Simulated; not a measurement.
# A ladder of methods for TiO2 (titanium dioxide)

TiO2: 3 atoms, total charge 0, spin state singlet. SMILES: `[O]=[Ti]=[O]`. Geometry: relaxed at PBE0-D4/def2-TZVP. The run starts from this shape.

```tsv
atom	x (Å)	y (Å)	z (Å)
O	0.9210	0.9288	0.4446
Ti	0.1350	-0.4920	0.3316
O	-1.0561	-0.4368	-0.7762
```

Each level gives the adiabatic ionisation energy (to the doublet cation, no zero-point term) (eV). The values are calculated.

```csv
level,kind,program,value (eV),CPU time (all runs)
HF/STO-3G,Hartree–Fock,unnamed code,4.13,12 s
HF/3-21G,Hartree–Fock,unnamed code,6.20,34 s
HF/6-31G* (Cartesian functions),Hartree–Fock,unnamed code,6.96,72 s
PBE/def2-SVP,GGA,unnamed code,9.20,33 s
B3LYP/6-31G* (Cartesian functions),global hybrid,unnamed code,9.28,46 s
MP2/6-31G* (Cartesian functions),perturbation theory,unnamed code,11.18,85 s
```

The values span 4.13 to 11.18 eV. Spin contamination of the reference (⟨S²⟩ at least 0.1 too high) touches HF/STO-3G, HF/3-21G, HF/6-31G*, MP2/6-31G*. Times are those of the runs behind each value, whatever else they computed, on shared processors: orders of magnitude only.

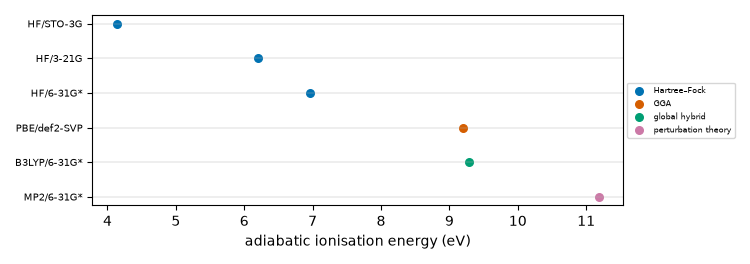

The values of the table, level by level.

Hardware used for the timed run behind this: one thread of Intel Xeon Platinum 8259CL (Skylake/Cascade Lake). The host was shared, and the program was a development build.
